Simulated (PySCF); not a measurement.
# Ways to converge the SCF of LiSn (quartet)

The same problem is solved with other solver options, one edit a run.

Method: method and basis as typed in the scripts; program: PySCF 2.14.0.

9 further runs of the same task are left out: 1 for a known fault of the program, 8 that didn't finish.

### Step 1. Where the work starts

LiSn (quartet): 2 atoms, charge 0, spin multiplicity 4.

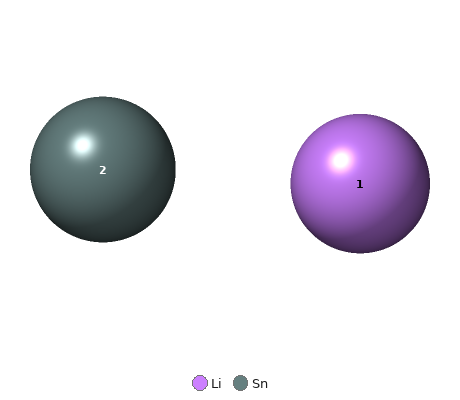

Start geometry, drawn with lithium purple, tin teal; atoms are numbered from 1 in the order of the file.

### Step 2. Base script

input.py reads:

```python
from pyscf import gto, scf, mp

mol = gto.M(
    atom='Li 0 0 0; Sn 0 0 2.767',
    basis='crenbl',
    ecp={'Li': 'crenbl', 'Sn': 'crenbl'},
    charge=0,
    spin=3,
    symmetry=True,
    verbose=4,
)
mf = scf.UHF(mol)
mf.kernel()
mp.MP2(mf).kernel()
mf.dip_moment()
print('orbital energies (hartree):', [e[max(0, n-3):n+3].round(4) for e, n in zip(mf.mo_energy, mol.nelec)])
```

The run is started by

```bash
OMP_NUM_THREADS=1 python input.py
```

Its log is not repeated here.

It gives: E(SCF) = -68.234698 Eh, 11 cycles, E(MP2) − E(SCF) = -0.21078 Eh, ⟨S²⟩ = 3.758, μ = 7.12 D (of the SCF density).

The bond length is a typed value, not an optimised one. The quartet is typed in the script; nothing here shows that it is the ground state.

### Step 3. Initial guess 1e

Edit 1 changes initial guess: minao → 1e.

input.py, as its differences from that of step 2:

```diff
@@ -12,2 +12,3 @@
 mf = scf.UHF(mol)
+mf.init_guess = '1e'
 mf.kernel()
```

The run is started by

```bash
OMP_NUM_THREADS=1 python input.py
```

The log of the run, shortened:

```text
[lines on the frontier levels of each cycle are left out]
PySCF version 2.14.0

[INPUT] verbose = 4
[INPUT] num. atoms = 2
[INPUT] num. electrons = 15
[INPUT] charge = 0
[INPUT] spin (= nelec alpha-beta = 2S) = 3
[INPUT] symmetry True subgroup None
[INPUT] Mole.unit = angstrom
[INPUT] Symbol           X                Y                Z      unit          X                Y                Z       unit  Magmom
[INPUT]  1 Li     0.000000000000   0.000000000000   0.000000000000 AA    0.000000000000   0.000000000000   0.000000000000 Bohr   0.0
[INPUT]  2 Sn     0.000000000000   0.000000000000   2.767000000000 AA    0.000000000000   0.000000000000   5.228872186672 Bohr   0.0

nuclear repulsion = 2.67744161650885
point group symmetry = Coov
symmetry origin: [0.         0.         4.93289829]
symmetry axis x: [1. 0. 0.]
symmetry axis y: [0. 1. 0.]
symmetry axis z: [0. 0. 1.]
num. orbitals of irrep A1 = 18
num. orbitals of irrep E1x = 11
num. orbitals of irrep E1y = 11
num. orbitals of irrep E2x = 4
num. orbitals of irrep E2y = 4
number of shells = 18
number of NR pGTOs = 48
number of NR cGTOs = 48
basis = crenbl
ecp = {'Li': 'crenbl', 'Sn': 'crenbl'}

******** <class 'pyscf.scf.uhf_symm.SymAdaptedUHF'> ********
method = SymAdaptedUHF
initial guess = 1e
damping factor = 0
level_shift factor = 0
DIIS = <class 'pyscf.scf.diis.CDIIS'>
diis_start_cycle = 1
diis_space = 8
diis_damp = 0
SCF conv_tol = 1e-09
SCF conv_tol_grad = None
SCF max_cycles = 50
direct_scf = True
direct_scf_tol = 1e-13
number electrons alpha = 9  beta = 6
Freeze 0 electrons in irreps []
    15 free electrons in irreps A1 E1x E1y E2x E2y
Set gradient conv threshold to 3.16228e-05
Initial guess from hcore.

init E= -56.7935151665849

cycle= 1 E= -17.017607771473  delta_E= 39.8  |g|= 2.79  |ddm|= 24.8
cycle= 2 E= -57.5511747655968  delta_E= -40.5  |g|= 7.04  |ddm|= 23.6
cycle= 3 E= -61.2405567503821  delta_E= -3.69  |g|= 5.55  |ddm|= 0.962
cycle= 4 E= -65.7023223719799  delta_E= -4.46  |g|= 2.87  |ddm|= 4.52
cycle= 5 E= -67.29781332477  delta_E= -1.6  |g|= 1.48  |ddm|= 6.51
cycle= 6 E= -68.0884937332407  delta_E= -0.791  |g|= 0.514  |ddm|= 6.35
cycle= 7 E= -68.2197776640852  delta_E= -0.131  |g|= 0.131  |ddm|= 1.75
cycle= 8 E= -68.2328847207621  delta_E= -0.0131  |g|= 0.0216  |ddm|= 0.297
cycle= 9 E= -68.2342209001186  delta_E= -0.00134  |g|= 0.0128  |ddm|= 0.128
cycle= 10 E= -68.2345928102503  delta_E= -0.000372  |g|= 0.00433  |ddm|= 0.0947
cycle= 11 E= -68.2346792983251  delta_E= -8.65e-05  |g|= 0.00156  |ddm|= 0.0379
cycle= 12 E= -68.2346934052926  delta_E= -1.41e-05  |g|= 0.000823  |ddm|= 0.0135
cycle= 13 E= -68.234698075262  delta_E= -4.67e-06  |g|= 0.00023  |ddm|= 0.0117
cycle= 14 E= -68.2346983338357  delta_E= -2.59e-07  |g|= 7.04e-05  |ddm|= 0.00308
cycle= 15 E= -68.234698358201  delta_E= -2.44e-08  |g|= 3.49e-05  |ddm|= 0.000886
cycle= 16 E= -68.2346983653288  delta_E= -7.13e-09  |g|= 1.35e-05  |ddm|= 0.00032
cycle= 17 E= -68.2346983666463  delta_E= -1.32e-09  |g|= 3.25e-06  |ddm|= 0.000137
cycle= 18 E= -68.2346983667177  delta_E= -7.14e-11  |g|= 7.1e-07  |ddm|= 4.02e-05
Extra cycle  E= -68.2346983667191  delta_E= -1.46e-12  |g|= 3.36e-07  |ddm|= 2.75e-06
converged SCF energy = -68.2346983667191  <S^2> = 3.7579404  2S+1 = 4.0039683

******** <class 'pyscf.mp.ump2.UMP2'> ********
nocc = (np.int64(9), np.int64(6)), nmo = (48, 48)
E(UMP2) = -68.4454828081606  E_corr = -0.21078444144149
E(SCS-UMP2) = -68.4297711476645  E_corr = -0.19507278094538
E_corr(same-spin) = -0.0667714024435468
E_corr(oppo-spin) = -0.144013038997943
Dipole moment(X, Y, Z, Debye):  0.00000,  0.00000, -7.11579
orbital energies (hartree): [array([-0.264 , -0.2271, -0.2271, -0.0149,  0.0343,  0.0343]), array([-1.2371, -1.2371, -0.3811, -0.0147,  0.0296,  0.0296])]
```

Run time: 0.88 s. Hardware: 1 thread of Arm Neoverse V2, shared host; peak memory 0.14 GiB.

This run: E(SCF) = -68.234698 Eh (no change), 18 cycles, E(MP2) − E(SCF) = -0.21078 Eh, ⟨S²⟩ = 3.758, μ = 7.12 D (of the SCF density).

### Step 4. Initial guess hcore

Edit 2 changes initial guess: minao → hcore.

input.py, as its differences from that of step 2:

```diff
@@ -12,2 +12,3 @@
 mf = scf.UHF(mol)
+mf.init_guess = 'hcore'
 mf.kernel()
```

The run is started by

```bash
OMP_NUM_THREADS=1 python input.py
```

The log of the run, shortened:

```text
[lines on the frontier levels of each cycle are left out]
[... 32 set-up lines left out, the same as in an earlier log ...]
initial guess = hcore
[... 33 set-up lines left out, the same as in an earlier log ...]
init E= -56.7935151665849

cycle= 1 E= -17.017607771473  delta_E= 39.8  |g|= 2.79  |ddm|= 24.8
cycle= 2 E= -57.5511747655968  delta_E= -40.5  |g|= 7.04  |ddm|= 23.6
cycle= 3 E= -61.2405567503821  delta_E= -3.69  |g|= 5.55  |ddm|= 0.962
cycle= 4 E= -65.7023223719799  delta_E= -4.46  |g|= 2.87  |ddm|= 4.52
cycle= 5 E= -67.29781332477  delta_E= -1.6  |g|= 1.48  |ddm|= 6.51
cycle= 6 E= -68.0884937332407  delta_E= -0.791  |g|= 0.514  |ddm|= 6.35
cycle= 7 E= -68.2197776640852  delta_E= -0.131  |g|= 0.131  |ddm|= 1.75
cycle= 8 E= -68.2328847207621  delta_E= -0.0131  |g|= 0.0216  |ddm|= 0.297
cycle= 9 E= -68.2342209001186  delta_E= -0.00134  |g|= 0.0128  |ddm|= 0.128
cycle= 10 E= -68.2345928102503  delta_E= -0.000372  |g|= 0.00433  |ddm|= 0.0947
cycle= 11 E= -68.2346792983251  delta_E= -8.65e-05  |g|= 0.00156  |ddm|= 0.0379
cycle= 12 E= -68.2346934052926  delta_E= -1.41e-05  |g|= 0.000823  |ddm|= 0.0135
cycle= 13 E= -68.234698075262  delta_E= -4.67e-06  |g|= 0.00023  |ddm|= 0.0117
cycle= 14 E= -68.2346983338357  delta_E= -2.59e-07  |g|= 7.04e-05  |ddm|= 0.00308
cycle= 15 E= -68.234698358201  delta_E= -2.44e-08  |g|= 3.49e-05  |ddm|= 0.000886
cycle= 16 E= -68.2346983653288  delta_E= -7.13e-09  |g|= 1.35e-05  |ddm|= 0.00032
cycle= 17 E= -68.2346983666463  delta_E= -1.32e-09  |g|= 3.25e-06  |ddm|= 0.000137
cycle= 18 E= -68.2346983667177  delta_E= -7.14e-11  |g|= 7.1e-07  |ddm|= 4.02e-05
Extra cycle  E= -68.2346983667191  delta_E= -1.46e-12  |g|= 3.36e-07  |ddm|= 2.75e-06
converged SCF energy = -68.2346983667191  <S^2> = 3.7579404  2S+1 = 4.0039683

******** <class 'pyscf.mp.ump2.UMP2'> ********
nocc = (np.int64(9), np.int64(6)), nmo = (48, 48)
E(UMP2) = -68.4454828081606  E_corr = -0.21078444144149
E(SCS-UMP2) = -68.4297711476645  E_corr = -0.19507278094538
E_corr(same-spin) = -0.0667714024435468
E_corr(oppo-spin) = -0.144013038997943
Dipole moment(X, Y, Z, Debye):  0.00000,  0.00000, -7.11579
orbital energies (hartree): [array([-0.264 , -0.2271, -0.2271, -0.0149,  0.0343,  0.0343]), array([-1.2371, -1.2371, -0.3811, -0.0147,  0.0296,  0.0296])]
```

It took 0.89 s on 1 thread of Arm Neoverse V2, shared host.

This run: E(SCF) = -68.234698 Eh (no change), 18 cycles, E(MP2) − E(SCF) = -0.21078 Eh, ⟨S²⟩ = 3.758, μ = 7.12 D (of the SCF density).

### Step 5. Initial guess chk

Edit 3 changes initial guess: minao → chk.

input.py, as its differences from that of step 2:

```diff
@@ -12,2 +12,3 @@
 mf = scf.UHF(mol)
+mf.init_guess = 'chk'
 mf.kernel()
```

The run is started by

```bash
OMP_NUM_THREADS=1 python input.py
```

The log of the run, shortened:

```text
[lines on the frontier levels of each cycle are left out]
[... 32 set-up lines left out, the same as in an earlier log ...]
initial guess = chk
[... 16 set-up lines left out, the same as in an earlier log ...]
init E= -63.6769242814729

cycle= 1 E= -67.9465289234633  delta_E= -4.27  |g|= 0.927  |ddm|= 3.59
cycle= 2 E= -68.1902592558038  delta_E= -0.244  |g|= 0.415  |ddm|=  3.3
cycle= 3 E= -68.2337840586635  delta_E= -0.0435  |g|= 0.0192  |ddm|= 0.659
cycle= 4 E= -68.2345050419181  delta_E= -0.000721  |g|= 0.00798  |ddm|= 0.14
cycle= 5 E= -68.2346811825132  delta_E= -0.000176  |g|= 0.00252  |ddm|= 0.0965
cycle= 6 E= -68.2346973492131  delta_E= -1.62e-05  |g|= 0.000739  |ddm|= 0.0304
cycle= 7 E= -68.2346982653879  delta_E= -9.16e-07  |g|= 0.00014  |ddm|= 0.00706
cycle= 8 E= -68.2346983356793  delta_E= -7.03e-08  |g|= 6.73e-05  |ddm|= 0.00103
cycle= 9 E= -68.2346983595825  delta_E= -2.39e-08  |g|= 3.19e-05  |ddm|= 0.000732
cycle= 10 E= -68.2346983656332  delta_E= -6.05e-09  |g|= 1.23e-05  |ddm|= 0.000314
cycle= 11 E= -68.2346983665836  delta_E= -9.5e-10  |g|= 4.63e-06  |ddm|= 0.000133
Extra cycle  E= -68.2346983666527  delta_E= -6.91e-11  |g|= 2.98e-06  |ddm|= 2.12e-05
converged SCF energy = -68.2346983666527  <S^2> = 3.7579401  2S+1 = 4.0039681

******** <class 'pyscf.mp.ump2.UMP2'> ********
nocc = (np.int64(9), np.int64(6)), nmo = (48, 48)
E(UMP2) = -68.4454831903512  E_corr = -0.210784823698499
E(SCS-UMP2) = -68.4297715285478  E_corr = -0.195073161895123
E_corr(same-spin) = -0.0667714921650871
E_corr(oppo-spin) = -0.144013331533412
Dipole moment(X, Y, Z, Debye):  0.00000,  0.00000, -7.11571
orbital energies (hartree): [array([-0.264 , -0.2271, -0.2271, -0.0149,  0.0343,  0.0343]), array([-1.2371, -1.2371, -0.3811, -0.0147,  0.0296,  0.0296])]
```

Wall time 0.79 s (1 thread of Arm Neoverse V2, shared host).

Result: E(SCF) = -68.234698 Eh (no change), 11 cycles, E(MP2) − E(SCF) = -0.21078 Eh, ⟨S²⟩ = 3.758, μ = 7.12 D (of the SCF density).

### Step 6. Smearing width 0.2 hartree

Edit 4 changes smearing width: none → 0.2 hartree; step after the SCF: mp2 → none.

input.py, as its differences from that of step 2:

```diff
@@ -1,2 +1,2 @@
-from pyscf import gto, scf, mp
+from pyscf import gto, scf
 
@@ -12,4 +12,4 @@
 mf = scf.UHF(mol)
+mf = scf.addons.smearing_(mf, sigma=0.2, method='fermi')
 mf.kernel()
-mp.MP2(mf).kernel()
 mf.dip_moment()
```

The run is started by

```bash
OMP_NUM_THREADS=1 python input.py
```

The log of the run:

```text
[... 30 set-up lines left out, the same as in an earlier log ...]
******** <class 'pyscf.scf.smearing.SmearingSymAdaptedUHF'> ********
method = SmearingSymAdaptedUHF
initial guess = minao
[... 15 set-up lines left out, the same as in an earlier log ...]
init E= -63.6769242814729
    sigma = 0.2  Optimized mu = -0.57328058727  entropy = 10.6155163003
    Total E(T) = -67.2105162120473  Free energy = -69.3336194720995  E0 = -68.2720678420734
cycle= 1 E= -67.2105162120473  delta_E= -3.53  |g|= 1.56  |ddm|= 3.98
    sigma = 0.2  Optimized mu = -0.317290444984  entropy = 13.282589581
    Total E(T) = -66.7916853338152  Free energy = -69.4482032500109  E0 = -68.1199442919131
cycle= 2 E= -66.7916853338152  delta_E= 0.419  |g|=  0.9  |ddm|= 3.02
    sigma = 0.2  Optimized mu = -0.401914640195  entropy = 11.8485712362
    Total E(T) = -67.2111330841095  Free energy = -69.5808473313576  E0 = -68.3959902077335
cycle= 3 E= -67.2111330841095  delta_E= -0.419  |g|= 0.169  |ddm|= 1.53
    sigma = 0.2  Optimized mu = -0.383878377519  entropy = 12.106041871
    Total E(T) = -67.1663752923951  Free energy = -69.5875836665883  E0 = -68.3769794794917
cycle= 4 E= -67.1663752923951  delta_E= 0.0448  |g|= 0.016  |ddm|= 0.346
    sigma = 0.2  Optimized mu = -0.384313461693  entropy = 12.1056485556
    Total E(T) = -67.1665098864791  Free energy = -69.5876395975921  E0 = -68.3770747420356
cycle= 5 E= -67.1665098864791  delta_E= -0.000135  |g|= 0.00168  |ddm|= 0.0118
    sigma = 0.2  Optimized mu = -0.384663492923  entropy = 12.1051323036
    Total E(T) = -67.1666139439653  Free energy = -69.5876404046822  E0 = -68.3771271743237
cycle= 6 E= -67.1666139439653  delta_E= -0.000104  |g|= 0.000473  |ddm|= 0.00219
    sigma = 0.2  Optimized mu = -0.38455797002  entropy = 12.1068096938
    Total E(T) = -67.1662785737365  Free energy = -69.5876405124898  E0 = -68.3769595431132
cycle= 7 E= -67.1662785737365  delta_E= 0.000335  |g|= 0.000214  |ddm|= 0.00272
    sigma = 0.2  Optimized mu = -0.384588411708  entropy = 12.1066441308
    Total E(T) = -67.1663117001707  Free energy = -69.5876405263328  E0 = -68.3769761132517
cycle= 8 E= -67.1663117001707  delta_E= -3.31e-05  |g|= 2.24e-05  |ddm|= 0.00022
    sigma = 0.2  Optimized mu = -0.384585472318  entropy = 12.1066702472
    Total E(T) = -67.1663064770319  Free energy = -69.5876405264756  E0 = -68.3769735017538
cycle= 9 E= -67.1663064770319  delta_E= 5.22e-06  |g|= 6.47e-07  |ddm|= 5.64e-05
    sigma = 0.2  Optimized mu = -0.384585483952  entropy = 12.1066710819
    Total E(T) = -67.1663063100929  Free energy = -69.5876405264758  E0 = -68.3769734182843
cycle= 10 E= -67.1663063100929  delta_E= 1.67e-07  |g|= 8.67e-08  |ddm|= 2.35e-06
    sigma = 0.2  Optimized mu = -0.384585477807  entropy = 12.106671056
    Total E(T) = -67.1663063152744  Free energy = -69.5876405264758  E0 = -68.3769734208751
cycle= 11 E= -67.1663063152744  delta_E= -5.18e-09  |g|= 4.23e-08  |ddm|= 5.65e-08
    sigma = 0.2  Optimized mu = -0.3845854773  entropy = 12.1066710217
    Total E(T) = -67.166306322145  Free energy = -69.5876405264758  E0 = -68.3769734243104
cycle= 12 E= -67.166306322145  delta_E= -6.87e-09  |g|= 2e-08  |ddm|= 6.67e-08
    sigma = 0.2  Optimized mu = -0.38458547695  entropy = 12.1066710283
    Total E(T) = -67.1663063208116  Free energy = -69.5876405264758  E0 = -68.3769734236437
cycle= 13 E= -67.1663063208116  delta_E= 1.33e-09  |g|= 1.67e-08  |ddm|= 8.45e-09
    sigma = 0.2  Optimized mu = -0.384585473799  entropy = 12.1066710242
    Total E(T) = -67.1663063216375  Free energy = -69.5876405264757  E0 = -68.3769734240566
cycle= 14 E= -67.1663063216375  delta_E= -8.26e-10  |g|= 7.16e-09  |ddm|= 2.37e-08
    sigma = 0.2  Optimized mu = -0.384585475419  entropy = 12.106671003
    Total E(T) = -67.1663063258704  Free energy = -69.5876405264758  E0 = -68.3769734261731
Extra cycle  E= -67.1663063258704  delta_E= -4.23e-09  |g|= 5.55e-09  |ddm|= 3.46e-08
converged SCF energy = -67.1663063258704  <S^2> = 0  2S+1 = 1
Dipole moment(X, Y, Z, Debye):  0.00000,  0.00000,  9.02722
orbital energies (hartree): [array([-0.1987, -0.1682, -0.1682, -0.0132,  0.0272,  0.0272]), array([-1.5074, -1.5074, -0.5789, -0.1987, -0.1682, -0.1682])]
```

It took 0.72 s on 1 thread of Arm Neoverse V2, shared host.

The smearing width (0.2 hartree) was meant as a poor choice, so the numbers below may not describe LiSn (quartet) as the base run means it. This run: E(SCF) = -67.166306 Eh, 14 cycles, μ = 9.03 D (reversed against the base).

Smearing with one chemical potential does not keep the typed spin. The energy is that at the smeared occupations, without the entropy term. Smearing with one chemical potential need not keep the typed spin, and ⟨S²⟩ has no meaning at fractional occupations.

### Step 7. All runs together

```tsv
run	E(SCF) (hartree)	from base (eV)	cycles	gap, α spin (eV)	SCF dipole (D)	after the SCF
base	-68.234698	0	11	5.77	7.12	MP2 correlation -5.736 eV
initial guess 1e	-68.234698	0.0000	18	5.77	7.12	MP2 correlation -5.736 eV
initial guess hcore	-68.234698	0.0000	18	5.77	7.12	MP2 correlation -5.736 eV
initial guess chk	-68.234698	0.0000	11	5.77	7.12	MP2 correlation -5.736 eV
smearing width 0.2 hartree (poor choice)	-67.166306	not comparable	14	n/a	9.03	n/a
```

Wall time on 1 thread of Arm Neoverse V2, shared host, start-up included: base 0.85 s; initial guess 1e 0.88 s; initial guess hcore 0.89 s; initial guess chk 0.79 s; smearing width 0.2 hartree (poor choice) 0.72 s.

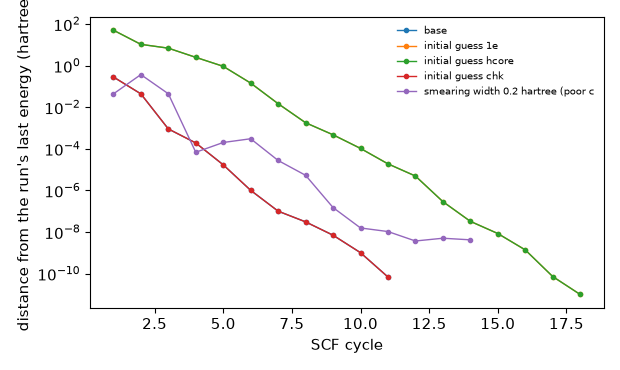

Convergence of the SCF energy, run by run.

**Reading.** No change of the SCF energy comes from initial guess 1e or initial guess hcore or initial guess chk. PySCF falls back to minao for a guess that it doesn't know or can't read, so that run repeats the base. The base needs 11 cycles and the run with initial guess 1e needs 18. Rows marked «poor choice» come from settings spoiled on purpose.
